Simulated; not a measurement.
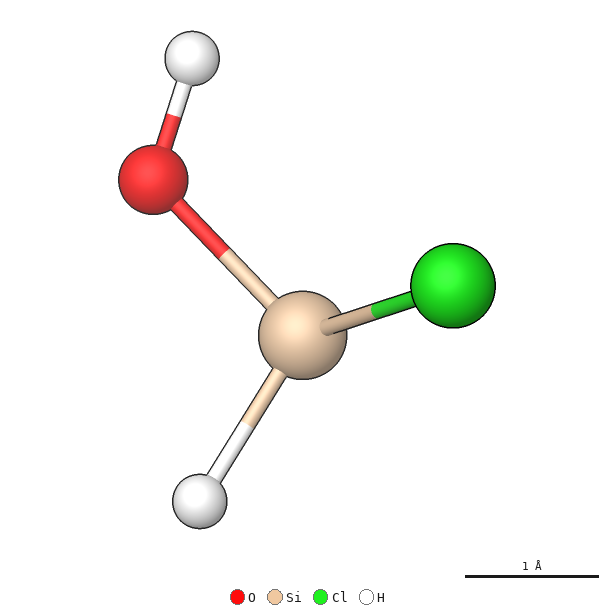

Charge 0, doublet. Computed geometry: PBE0-D4/def2-TZVP optimisation. No frequency run is at hand to confirm it as a minimum.

> What is the molecular formula?

ClH₂OSi, 5 atoms: 1 chlorine, 2 hydrogen, 1 oxygen and 1 silicon.

> How many sets of symmetry-equivalent atoms are there?

5: 1 O, 1 Si, 1 Cl, 1 H, 1 H.

> How many bonds of each kind are drawn?

1 O–Si, 1 Cl–Si, 1 O–H, 1 Si–H. Sticks follow a distance rule.

> Which point group does it belong to?

C1.

The parts below concern this one geometry. Atoms keep their numbers from picture to picture.

### Electronic properties

No frequency run is at hand to confirm it as a minimum. Properties computed with UKS PBE0-D4/def2-TZVPP.

Computed properties:

- HOMO energy (Kohn–Sham orbital): −6.27 eV
- ⟨S²⟩ of the determinant: 0.752

### Dipole moment

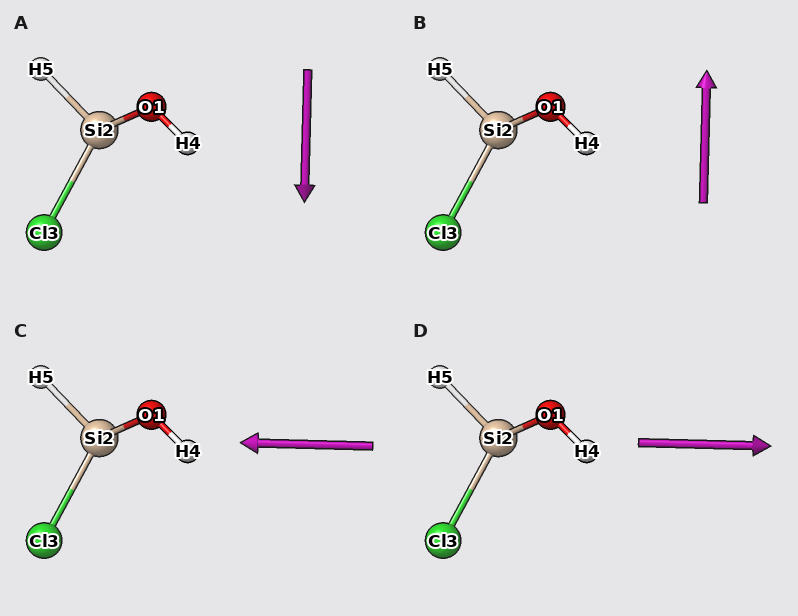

The same molecule four times, each with an arrow. No frequency run is at hand to confirm it as a minimum. Level of theory: UKS PBE0-D4/def2-TZVP.

> Which arrow points along the dipole moment, from the negative to the positive end?

D. The dipole moment is 1.28 D; it points from the side of H5 to the side of H4 (the outermost atoms at the two ends).

### Charges

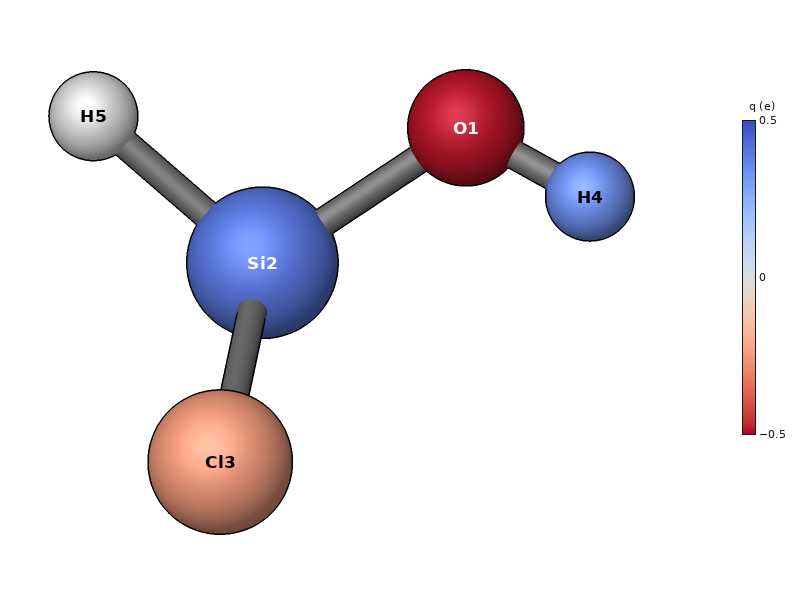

Atoms are coloured by their Mulliken charges. No frequency run is at hand to confirm it as a minimum. Method: UKS PBE0-D4/def2-TZVP.

> Which atom carries the highest charge (most positive or least negative)?

Si2 (0.39 e).

> And the lowest?

O1 (−0.48 e).

Give the Mulliken charges atom by atom.

```
atom  value (e)
  O1      −0.48
 Si2       0.39
 Cl3      −0.24
  H4       0.33
  H5       0.00
```

Mulliken values depend strongly on the basis set and can even reverse the polarity of a bond.

Wall-clock times with 5 atoms in the input: PBE0-D4/def2-TZVPP, 3.2 s; PBE0-D4/def2-TZVP, 23 s. They ran on 2 threads of Arm Neoverse V2. Launch command: `dft run in.yaml --threads 2 --pin off --events-out ev --progress --plain --max-ram 4352MiB`. This isn't a like-for-like benchmark. The hosts were shared with other jobs. The program was a development build.
